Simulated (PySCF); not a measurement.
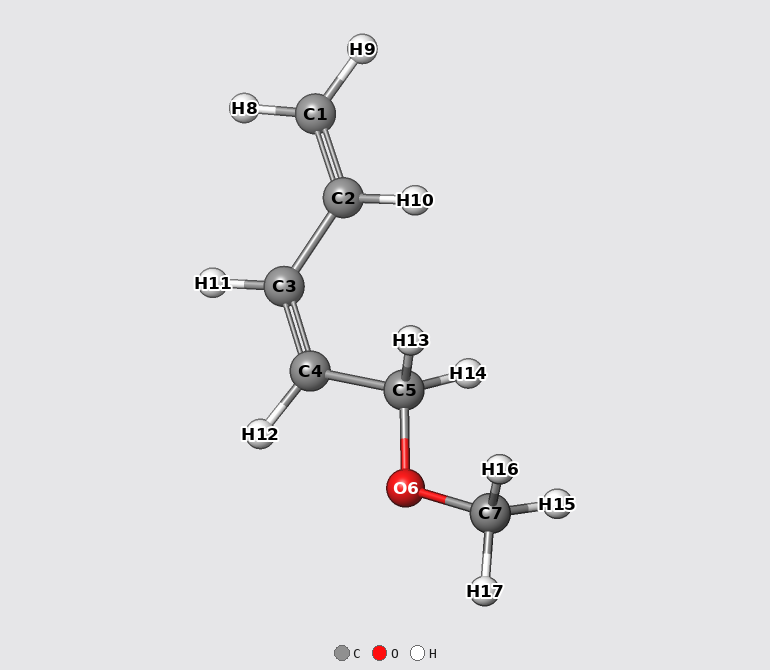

The geometry was computed by an optimisation with PBE0-D3(BJ)/def2-SVP. No frequency run is at hand to confirm it as a minimum. Electric field gradients from the ground-state density, PBE0/pcSseg-1 in benzene (IEF-PCM) (PySCF 2.14.0), non-relativistic apart from any core potentials.

Give the largest field-gradient component, the quadrupole coupling constant and the asymmetry for 17O at O6 (Q = −25.6 mb), 2H at H8 (Q = 2.86 mb), 2H at H9 (Q = 2.86 mb), 2H at H10 (Q = 2.86 mb), 2H at H11 (Q = 2.86 mb).

```
atom  V_zz (a.u.)  e²qQ/h (MHz)     η
  O6       −2.038         12.26  0.96
  H8        0.303         0.204  0.06
  H9        0.307         0.207  0.05
 H10        0.297         0.200  0.08
 H11        0.299         0.201  0.08
```

Cost: the PBE0/pcSseg-1 NMR shielding run behind this (17 atoms in its input) took 31 s of wall time on one thread (processor not recorded).
